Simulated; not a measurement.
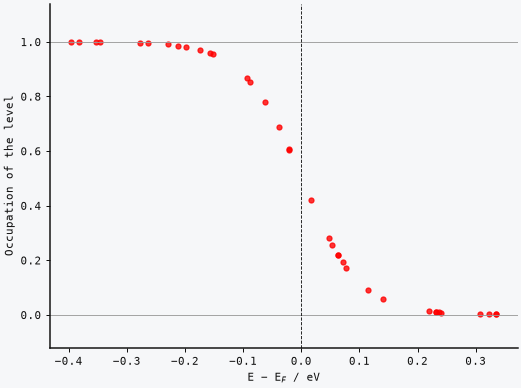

Occupations of the one-electron levels of the k mesh against their energy, from a run on LuGa₂Os₂, space group I4/mmm (No. 139), 5 atoms in the cell, with the program.

Question: Name the smearing function and its width.

Answer: Fermi-Dirac smearing with a width of 0.05 eV. The occupations stay between 0 and 1 and have long exponential tails; the slope at the Fermi level is 1/(4 × width).

Run time: the run behind this (5 atoms in its input) took 8.3 s (wall time) on one thread of Arm Neoverse V1. The host was shared with other jobs. The program was a development build.
